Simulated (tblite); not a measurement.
# Molecular dynamics, with input and output: C2H4O4S

System: C2H4O4S (ethylene sulfate), SMILES O=S1(=O)OCCO1.
Method: GFN2-xTB Langevin dynamics, gas phase (tblite 0.8.0).

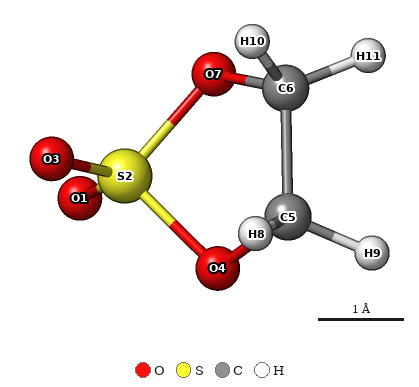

Fig. 1: The structure as given in the input (ball-and-stick view, seen at a tilt; atoms are numbered from 1 in the order of the input).

Input file
```
{"job": {"dt": 1.5, "steps": 8000, "equilibration": 400, "friction": 0.005, "h_mass": 4.0, "temperature": 150, "xc": "GFN2-xTB", "basis": "xTB", "kind": "md"}, "charge": 0, "multiplicity": 1}
O     -2.338864    -0.239648    -1.451700
S     -1.380093    -0.314535    -0.422182
O     -1.715010    -0.919995     0.817038
O     -0.009546    -0.955139    -0.962508
C      1.001903    -0.496498    -0.100550
C      0.525798     0.883557     0.441812
O     -0.730654     1.127354    -0.139986
H      1.132981    -1.207786     0.720562
H      1.921435    -0.421076    -0.683863
H      0.425954     0.854724     1.531166
H      1.187793     1.699722     0.146357
```

The first line tells a small driver script what to run in tblite; the rest is the geometry in Å.

Run as:
```bash
OMP_NUM_THREADS=1 python <driver script> task.json out
```

Output
```
t/fs     T/K   E - E0/eV
     0.0    108.7     0.0000
   525.0    126.5     0.1315
  1050.0    185.3     0.2168
  1575.0    170.7     0.1290
  2100.0    143.3     0.1364
  2625.0    104.0     0.1897
  3150.0    115.8     0.2267
  3675.0    136.2     0.2117
  4200.0    119.5     0.1018
  4725.0    118.8     0.2164
  5250.0    151.1     0.1620
  5775.0    151.2     0.2031
  6300.0    190.9     0.1568
  6825.0     79.8     0.1799
  7350.0    151.7     0.2098
  7875.0    134.4     0.2371
  8400.0    152.3     0.1648
  8925.0    150.1     0.1926
  9450.0    166.1     0.1173
  9975.0    154.2     0.1695
 10500.0    149.1     0.2237
 11025.0    167.2     0.2078
 11550.0    163.7     0.1438
 12075.0    140.7     0.2749
 12600.0    157.7     0.3366
```

Trajectory as extended XYZ (Å, eV, eV/Å), 19 of the 25 frames kept, from step=0 to step=8400
```
11
Properties=species:S:1:pos:R:3:forces:R:3 step=0 time_fs=0.0 energy=-703.79030 temperature=108.7
O    -2.3389   -0.2396   -1.4517   -0.0020  -0.0010  -0.0010
S    -1.3801   -0.3145   -0.4222    0.0010   0.0010  -0.0010
O    -1.7150   -0.9200    0.8170    0.0000  -0.0010   0.0000
O    -0.0095   -0.9551   -0.9625   -0.0010   0.0000   0.0010
C     1.0019   -0.4965   -0.1006    0.0010   0.0020   0.0000
C     0.5258    0.8836    0.4418    0.0000   0.0020   0.0020
O    -0.7307    1.1274   -0.1400    0.0010  -0.0010   0.0030
H     1.1330   -1.2078    0.7206   -0.0010   0.0020   0.0010
H     1.9214   -0.4211   -0.6839    0.0010  -0.0010  -0.0020
H     0.4260    0.8547    1.5312   -0.0030  -0.0020  -0.0030
H     1.1878    1.6997    0.1464    0.0020  -0.0010  -0.0010
11
Properties=species:S:1:pos:R:3:forces:R:3 step=350 time_fs=525.0 energy=-703.65883 temperature=126.5
O    -2.4455   -0.3486   -1.5517   -1.4480   0.1740  -1.2500
S    -1.4672   -0.5825   -0.6060    1.3010   0.4310   1.3290
O    -1.6899   -1.3769    0.5367   -0.4270  -0.5580   0.4130
O    -0.1180   -1.0811   -1.2834    0.5610   0.5280   0.2050
C     0.9068   -0.6970   -0.3837    0.7530   0.2360  -0.2550
C     0.3918    0.5407    0.4517    0.3130  -0.4020  -0.4310
O    -0.8674    0.8258   -0.0547   -0.7500  -0.1730  -0.4680
H     1.1050   -1.5283    0.2995    0.1310   0.0070  -0.1280
H     1.8216   -0.4383   -0.9984   -0.8860  -0.3250   0.6230
H     0.3292    0.2956    1.5280    0.1290   0.1300  -0.3930
H     0.9722    1.4376    0.2353    0.3230  -0.0470   0.3550
11
Properties=species:S:1:pos:R:3:forces:R:3 step=1050 time_fs=1575.0 energy=-703.66135 temperature=170.7
O    -2.2212   -0.7170   -1.8890   -0.3670   0.3070  -0.6460
S    -1.6988   -0.6692   -0.5911   -0.2910  -1.0920   0.4440
O    -1.9184   -1.8060    0.2437    0.3770   0.3070  -0.0990
O    -0.1472   -0.2897   -0.6642   -0.3230   0.1770   0.3540
C     0.1393    0.3271    0.5613    0.4200   1.6150  -0.4130
C    -1.1814    0.7780    1.2348   -0.0040  -1.1400   0.2980
O    -2.1534    0.6155    0.2431   -0.2590   0.5080  -0.3040
H     0.7480   -0.3161    1.1398    0.4260  -0.7810   0.8540
H     0.7111    1.2568    0.3732    0.0910  -0.3610  -0.2910
H    -1.4254    0.0940    2.0760    0.0720   0.3590  -0.2150
H    -1.1409    1.8118    1.5595   -0.1450   0.1030   0.0170
11
Properties=species:S:1:pos:R:3:forces:R:3 step=1400 time_fs=2100.0 energy=-703.65394 temperature=143.3
O    -2.9224   -1.0103   -1.7259    0.1160  -0.0170  -0.1370
S    -2.0757   -0.9196   -0.6047   -0.4430   0.6320   0.6900
O    -1.4164   -2.0599   -0.1030    0.5170  -0.5070  -0.2210
O    -1.0541    0.3252   -0.7195    0.0820  -0.1050  -0.3200
C    -0.7548    0.6589    0.6017   -0.2340  -0.7110   0.9750
C    -2.1254    0.6477    1.3211   -0.5470   1.3400   0.3870
O    -2.8790   -0.2970    0.6591   -0.7400  -0.8130  -0.6390
H    -0.1681   -0.1708    1.0586    0.0040   0.4570  -0.2890
H    -0.2474    1.6103    0.6807    0.1250   0.1300  -0.2160
H    -2.1039    0.4150    2.3967    0.3580  -0.0830  -0.2430
H    -2.7123    1.6049    1.2156    0.7630  -0.3230   0.0140
11
Properties=species:S:1:pos:R:3:forces:R:3 step=1750 time_fs=2625.0 energy=-703.60065 temperature=104.0
O    -2.8191   -1.9497   -1.5524    0.0910  -0.3270  -0.3780
S    -2.1110   -1.3682   -0.4878   -1.2550   2.0790  -1.8240
O    -1.4549   -2.1498    0.4438    1.3470  -1.3240   1.4320
O    -1.1114   -0.1597   -1.0533   -0.7310  -1.3300  -0.0510
C    -1.1491    0.8870   -0.1466   -1.1080   0.8590  -0.1840
C    -2.1871    0.4722    0.9492    0.7890  -0.3820   0.0420
O    -3.1051   -0.3681    0.2939    0.4330   0.2190  -0.0400
H    -0.1658    1.0247    0.2395    0.7680   0.2400   0.5820
H    -1.4612    1.8283   -0.6983    0.1100  -0.8330   0.5230
H    -1.6748   -0.1591    1.7115   -0.1570   0.4860  -0.2300
H    -2.6902    1.3072    1.3991   -0.2880   0.3130   0.1280
11
Properties=species:S:1:pos:R:3:forces:R:3 step=2450 time_fs=3675.0 energy=-703.57860 temperature=136.2
O    -1.9386   -1.3499   -2.5832    0.5640   0.4310   0.9640
S    -1.3184   -1.4301   -1.3001   -0.0980  -0.1490  -0.7700
O    -1.2085   -2.7022   -0.7001   -0.2890  -0.7440   0.2740
O     0.2072   -0.8290   -1.2090   -1.0140   0.0600  -0.1590
C     0.3329   -0.7029    0.1715    1.0930  -0.1170   0.9350
C    -0.9702   -0.0829    0.7138    0.1130   0.3890  -0.6040
O    -1.9807   -0.4175   -0.2200    0.3360  -0.1730  -0.1290
H     0.5012   -1.7175    0.6747   -0.0330   1.1220  -0.7750
H     1.1674    0.0074    0.3472   -0.1610  -0.6250   0.0650
H    -1.1498   -0.4527    1.7228   -0.3900   0.0320  -0.0640
H    -0.8878    1.0172    0.6843   -0.1190  -0.2260   0.2630
11
Properties=species:S:1:pos:R:3:forces:R:3 step=2800 time_fs=4200.0 energy=-703.68852 temperature=119.5
O    -0.9331   -2.1295   -2.7270   -0.1650  -0.2820   0.3450
S    -1.2623   -1.9342   -1.3660    0.4390   0.9550  -1.0360
O    -1.9932   -2.8800   -0.6255   -0.2530  -0.6430   0.3000
O     0.0274   -1.4643   -0.5660    0.8690  -0.4140   0.2620
C    -0.4292   -0.8217    0.5954    0.0960  -0.1220  -0.1360
C    -1.7833   -0.1984    0.1876   -0.6190  -1.3360  -0.0050
O    -1.9466   -0.5037   -1.1869   -0.4570   0.4830   0.3190
H    -0.5397   -1.5662    1.3814   -0.0960  -0.0430   0.1930
H     0.2917   -0.0638    0.8946    0.1870  -0.0010  -0.0770
H    -2.5962   -0.7299    0.7397    0.3400   0.6470  -0.2070
H    -1.7666    0.8580    0.3157   -0.3410   0.7560   0.0420
11
Properties=species:S:1:pos:R:3:forces:R:3 step=3150 time_fs=4725.0 energy=-703.57386 temperature=118.8
O    -1.1643   -1.8827   -2.8629    0.1520   0.2010  -0.6970
S    -1.3798   -1.8337   -1.4802   -0.2470   0.2310   0.6800
O    -1.9628   -2.9841   -0.8744    0.1740   0.5810   0.1950
O    -0.0101   -1.3954   -0.6895   -0.1540  -1.1120  -1.8040
C    -0.4398   -0.8327    0.4623    0.2590   1.5040   0.9890
C    -1.6284    0.0566    0.0754   -0.6560   0.2790   1.2240
O    -2.2118   -0.4535   -1.0539    0.2940  -1.6200  -1.2070
H    -0.7728   -1.5644    1.1586   -0.1300  -0.8660   0.7860
H     0.3939   -0.2235    0.8610   -0.3410  -0.2770   0.0880
H    -2.4090    0.1257    0.8591    0.4150  -0.0600  -0.0220
H    -1.2627    1.0311   -0.1465    0.2350   1.1400  -0.2310
11
Properties=species:S:1:pos:R:3:forces:R:3 step=3850 time_fs=5775.0 energy=-703.58724 temperature=151.2
O    -1.1648   -1.6217   -2.4094    1.1910   0.1240   1.5030
S    -0.7237   -1.7650   -1.0437   -1.8930  -1.1560  -0.7080
O    -1.0732   -3.0098   -0.4054    0.4840   0.9470  -0.2890
O     0.8098   -1.4416   -0.7080   -0.0240   0.3760  -0.1630
C     0.8606   -1.0776    0.6631   -1.3610  -0.0650  -0.6940
C    -0.5354   -0.3967    0.9632   -0.2130  -0.3310   0.1070
O    -1.3532   -0.5539   -0.1736    0.7590  -0.0570  -0.4380
H     1.0212   -1.9865    1.2346   -0.0570  -0.0340   0.2920
H     1.6451   -0.3607    0.7874    0.6040   0.2670   0.0780
H    -1.1046   -0.9068    1.7618    0.6220   0.3470   0.1620
H    -0.4167    0.6882    1.1274   -0.1110  -0.4170   0.1510
11
Properties=species:S:1:pos:R:3:forces:R:3 step=4200 time_fs=6300.0 energy=-703.63351 temperature=190.9
O    -1.0537   -2.3414   -1.8192   -0.5690   0.0910  -0.4560
S    -0.2443   -2.2463   -0.6809   -0.3110   0.3860   0.4070
O     0.2122   -3.4475   -0.0912    0.4510  -0.0610   0.2040
O     0.9306   -1.1998   -0.9542    0.3710  -0.3750  -0.3880
C     1.3679   -0.8451    0.3151    0.6690  -1.1560   0.5280
C     0.1391   -0.6111    1.1502   -1.6930   0.1510  -0.3570
O    -0.9072   -1.3185    0.4741    0.1300  -0.1840   0.0930
H     1.8831   -1.7108    0.8000    0.1580   0.4380  -0.5810
H     1.9847    0.0144    0.2409    0.7260   0.6860  -0.0850
H     0.2648   -1.0291    2.1439   -0.1670   0.2320   0.2730
H    -0.2033    0.4370    1.1301    0.2360  -0.2080   0.3620
11
Properties=species:S:1:pos:R:3:forces:R:3 step=4550 time_fs=6825.0 energy=-703.61040 temperature=79.8
O    -1.3147   -2.9153   -2.0765   -0.6360  -0.3150  -0.9320
S    -0.5027   -2.5671   -1.0028    0.4550   1.4650   1.0680
O     0.2421   -3.5382   -0.3072    0.7300  -0.6460  -0.1310
O     0.4235   -1.2630   -1.3853   -0.3000  -0.7030   0.1090
C     0.4758   -0.4110   -0.2699    1.3610   0.9660  -0.0460
C    -0.2852   -1.0910    0.8650    0.3360  -1.3560  -0.4900
O    -1.3037   -1.7742    0.1370   -0.3740   0.2150   0.5500
H     1.5501   -0.1999   -0.0422   -0.5210  -0.3680   0.1100
H     0.0621    0.5702   -0.5641   -0.3180  -0.3240   0.1160
H     0.3529   -1.8711    1.3694   -0.3890   0.5570  -0.4620
H    -0.7177   -0.4655    1.6179   -0.3440   0.5090   0.1080
11
Properties=species:S:1:pos:R:3:forces:R:3 step=5250 time_fs=7875.0 energy=-703.55319 temperature=134.4
O    -1.6165   -4.5104    0.5027   -0.9450  -0.5110   0.4350
S    -0.9079   -3.3388    0.2396    1.0400   0.8220  -0.0090
O     0.5001   -3.4438    0.1191    0.3750   0.1060   0.0490
O    -1.4615   -2.6098   -1.0601    0.1030   1.0390  -0.4640
C    -0.9720   -1.2781   -0.9984   -1.3070   1.0480   0.1000
C    -0.7829   -0.9357    0.5065   -1.0390  -0.5850   0.2460
O    -1.2228   -2.0757    1.2288    0.4730  -0.6000  -0.3570
H    -0.0731   -1.0846   -1.5540    0.6360  -0.5680  -0.2710
H    -1.7194   -0.5251   -1.4023    0.2880  -1.1630   0.1220
H     0.2348   -0.6435    0.7457    0.1270  -0.1620   0.1350
H    -1.5217   -0.2019    0.8178    0.2490   0.5740   0.0130
11
Properties=species:S:1:pos:R:3:forces:R:3 step=5600 time_fs=8400.0 energy=-703.62547 temperature=152.3
O    -1.8996   -4.4493    0.8952   -1.4520  -1.1500   0.6640
S    -1.0197   -3.5812    0.2765    1.3730   1.2550  -0.6560
O     0.2512   -4.0891   -0.1008   -0.0100   0.2410  -0.2740
O    -1.7096   -2.7460   -0.9205   -0.5600  -1.4400  -0.1080
C    -1.1767   -1.4901   -0.9930    0.2960   1.0330  -0.3950
C    -0.6493   -1.1373    0.4230   -0.5940   1.0390   0.2580
O    -0.8515   -2.2773    1.1793    0.4400  -0.3420   0.8460
H    -0.3344   -1.4723   -1.7024   -0.1110   0.0150   0.0040
H    -1.9758   -0.8252   -1.3551    0.2190   0.0180   0.1450
H     0.3933   -0.8129    0.3474    0.1190  -0.2850   0.2310
H    -1.2180   -0.3380    0.9728    0.2790  -0.3830  -0.7150
11
Properties=species:S:1:pos:R:3:forces:R:3 step=5950 time_fs=8925.0 energy=-703.59767 temperature=150.1
O    -1.5992   -4.7364    0.9616   -0.6310  -0.0800   0.1660
S    -0.9992   -3.8051    0.1028    0.6940   0.4950  -0.3920
O     0.2870   -4.1029   -0.4088    0.4320  -0.0380   0.0170
O    -1.8773   -3.3534   -1.1843   -0.6640  -0.7400   0.7280
C    -1.3608   -2.1431   -1.5518    0.6430   1.4770  -1.2640
C    -0.7511   -1.4299   -0.3164   -0.7660   0.4250   0.3290
O    -0.9707   -2.3210    0.7530    0.2660  -0.1150  -0.0800
H    -0.5808   -2.2591   -2.3281   -0.2090  -0.1360   0.1380
H    -2.1492   -1.4673   -1.9424    0.0790  -0.6500  -0.0900
H     0.3100   -1.1264   -0.4274   -0.5100  -0.4060   0.0970
H    -1.3994   -0.5406   -0.1509    0.6640  -0.2320   0.3520
11
Properties=species:S:1:pos:R:3:forces:R:3 step=6650 time_fs=9975.0 energy=-703.62082 temperature=154.2
O    -2.0929   -6.0604   -0.5987   -0.2900  -0.6270  -0.1180
S    -1.4514   -4.8335   -0.3948    0.5980   0.2510   0.4940
O    -0.9178   -4.5348    0.8986   -0.6360   0.2590  -0.4590
O    -0.2472   -4.6151   -1.4221    0.0040   0.7280  -0.5520
C    -0.0504   -3.1931   -1.4627    0.0190  -0.8230   0.2520
C    -1.4813   -2.5594   -1.2646    0.0620  -1.4460  -0.8260
O    -2.3711   -3.6649   -1.0088    1.0360   0.8460   0.4070
H     0.5932   -2.9671   -0.5950   -0.2470   0.1940  -0.1980
H     0.5079   -2.9687   -2.3853   -0.5460   0.0310   0.1730
H    -1.4108   -1.9059   -0.4357   -0.2580   0.6380   0.9950
H    -1.9102   -2.0412   -2.1223    0.2590  -0.0510  -0.1680
11
Properties=species:S:1:pos:R:3:forces:R:3 step=7000 time_fs=10500.0 energy=-703.56662 temperature=149.1
O    -1.4913   -5.7961   -0.1591   -0.6610  -1.9210  -0.2840
S    -1.1226   -4.4689   -0.2197    0.3070   3.3030   1.2920
O    -1.0353   -3.7108    1.0049    0.1560  -0.8030  -0.7540
O     0.2274   -4.2636   -1.0519   -0.5290   0.3030  -0.4130
C     0.1817   -2.9421   -1.5862    0.3580  -0.1910   0.0370
C    -1.2612   -2.3802   -1.3372    1.6180  -0.1040   0.4350
O    -2.0376   -3.5057   -1.1909   -0.3970  -1.1140   0.3570
H     1.0090   -2.4199   -1.0839   -0.4310   0.3380  -0.2540
H     0.3399   -2.9946   -2.6672    0.2680  -0.1680   0.0440
H    -1.2043   -1.7543   -0.4471   -0.3990  -0.0950   0.3680
H    -1.6220   -1.8106   -2.1569   -0.2900   0.4530  -0.8290
11
Properties=species:S:1:pos:R:3:forces:R:3 step=7350 time_fs=11025.0 energy=-703.58250 temperature=167.2
O    -0.6908   -5.6007    0.9465   -0.0830  -1.1570  -0.0750
S    -0.6702   -4.2303    0.6981   -0.5590   1.6750  -0.5770
O    -0.6536   -3.3407    1.7930    0.1710   0.2690   0.5090
O     0.5054   -3.8384   -0.3206   -0.3800  -0.0620  -0.6900
C     0.0407   -2.7360   -1.0826    0.6560   1.0390   1.0790
C    -1.4490   -2.9432   -1.3321   -0.3570   0.6270   0.8170
O    -1.9246   -3.7163   -0.2488    0.6220  -0.6990  -0.4080
H     0.1596   -1.8369   -0.4234    0.1100  -0.3710  -0.4920
H     0.6418   -2.6251   -1.9987   -0.1920  -0.1820   0.3740
H    -2.0564   -2.0152   -1.3367    0.5050  -0.1420   0.0620
H    -1.5532   -3.3836   -2.2982   -0.4930  -0.9970  -0.5980
11
Properties=species:S:1:pos:R:3:forces:R:3 step=8050 time_fs=12075.0 energy=-703.51544 temperature=140.7
O     0.0244   -4.1743    1.1845    1.2210  -1.7310   0.6620
S    -0.8255   -3.3571    0.4619   -0.3920   2.0260   0.8610
O    -1.5605   -2.4164    1.2368   -0.1930   0.2110  -0.3510
O     0.0532   -2.5595   -0.6446   -0.6690  -0.2160  -0.1680
C    -0.7408   -2.4141   -1.7867   -0.6980  -0.5420  -0.7660
C    -2.1494   -3.0822   -1.4586    1.5980  -1.9280  -1.0090
O    -1.8272   -4.1036   -0.4852   -0.1370   0.5310  -1.2040
H    -0.8838   -1.3792   -2.1008    0.0240   0.2370   0.3900
H    -0.2083   -2.9133   -2.6409   -0.5250   0.0080   0.5970
H    -2.8676   -2.4357   -1.0353   -0.5270   0.9500   0.4890
H    -2.5741   -3.6275   -2.3356    0.2990   0.4530   0.4980
11
Properties=species:S:1:pos:R:3:forces:R:3 step=8400 time_fs=12600.0 energy=-703.45369 temperature=157.7
O    -0.3549   -3.3867    0.6915    0.6740  -0.4170   0.1810
S    -0.8476   -2.6467   -0.3916   -1.5710  -0.5770   0.3980
O    -0.7933   -1.2390   -0.3381   -0.0980   0.5860  -0.0850
O    -0.3594   -3.1120   -1.8379   -0.1520   0.1210  -0.0980
C    -1.3457   -2.5987   -2.6820   -1.6270   1.2740   0.3810
C    -2.7645   -2.8433   -1.9474    1.1020  -1.4210   0.4420
O    -2.4187   -3.1578   -0.5973    1.1170   0.7360  -0.6960
H    -1.3524   -1.4482   -2.7316    0.7740  -1.4250  -0.1130
H    -1.2540   -3.0493   -3.6648   -0.0540  -0.0490   0.0200
H    -3.2994   -1.9100   -1.9286   -0.5740   0.0980  -0.2970
H    -3.3389   -3.7540   -2.2781    0.4090   1.0730  -0.1330
```

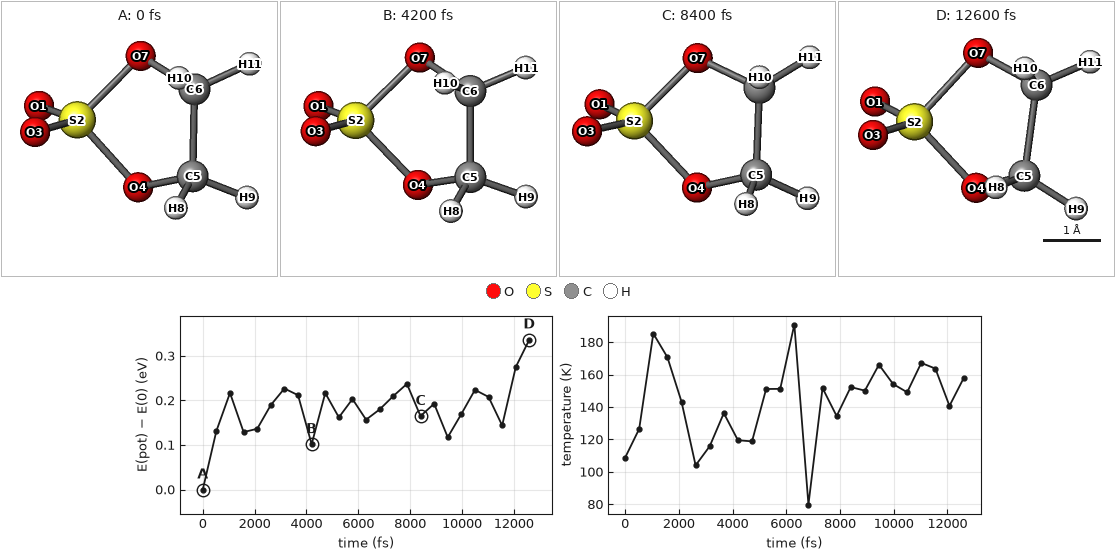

Fig. 2: Frames of the molecular dynamics (ball-and-stick, seen at a tilt) above the curves, on which the letters mark them. The trajectory kept here has 25 frames over 12600 fs. The temperature starts at 109 K, ranges from 80 to 191 K and averages 151 K over the second half. The potential energy ends 0.337 eV above its first value. After an unweighted best fit of the last frame on the first, the root-mean-square displacement is 0.18 Å, and H8 has moved furthest (0.29 Å).

Key numbers

| quantity | value |
| --- | --- |
| outcome | finished |
| mean temperature over the second half | 151 K |
| trajectory | 25 frames kept, 12600 fs |
| hardware | 1 CPU thread, shared host |
| wall time | 59 s |
| peak memory | 0.34 GiB |

Hardware: one thread of Arm Neoverse N1. The machine was shared with other jobs.
